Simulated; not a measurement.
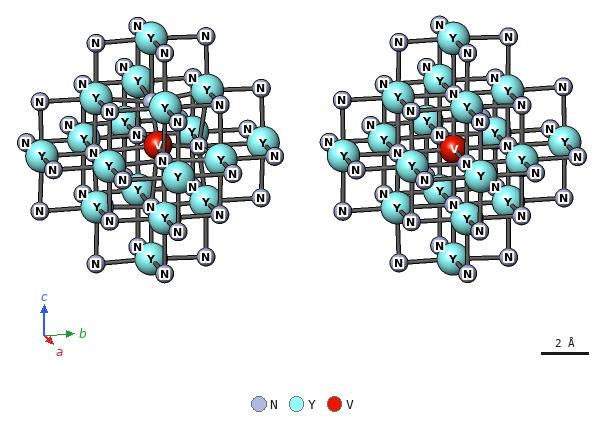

Two geometries of a defect cell of composition N$_{32}$Y$_{31}$V (cell charge +1), drawn at one scale. One is the start of a relaxation, the other its converged end. A ball-and-stick model of the atoms within 5.8 Å of the atom that moves most (axes of the cell of the calculation (origin shifted)), seen slightly off an axis.

Theory: DFT, PBEsol, PAW, plane waves. Settings: plane-wave cutoff 420 eV; k-point mesh 1 × 1 × 1; mesh shifted by (0.25, 0.25, 0.25); collinear spin; atoms relaxed in a fixed cell; force threshold 0.03 eV/Å; at most 80 steps.

**Which geometry has the lower energy?**

The left one is the relaxed one. The atoms of the start lie slightly off their symmetric places, so part of the fall in energy undoes that. The atom that moves furthest is the V atom (0.38 Å along [1 1 1]). Largest moves by element: V 0.38 Å, N 0.33 Å, Y 0.09 Å. The lattice vectors keep their values. Some distances before and after: N–V 2.419 → 1.892 Å, N–V 2.394 → 1.870 Å, N–Y 2.395 → 2.797 Å, N–Y 2.479 → 2.832 Å. Among the angles between lasting bonds that change: N–Y–N 89.5° → 72.8°, Y–N–Y 179.6° → 163.7°, N–Y–N 89.0° → 73.3°. After 9 geometry steps the energy has fallen by 1.829 eV per cell of the calculation. Largest force component: 1.5 eV/Å at the start, 0.025 eV/Å at the end.

Limits of the set-up: the cell is charged, on a uniform background, and energies carry no finite-size correction.

The PBEsol relaxation behind this (64 atoms in its input) took 24 s (wall time) on one NVIDIA GB300 GPU, with 8 threads of Arm Neoverse V2. Command: `dft run in.yaml --threads 8 --pin off --max-ram 118750MiB --runs-dir r --events-out ev --progress --plain --backend cuda --devices 0,`. The host was shared, and the program was a development build.
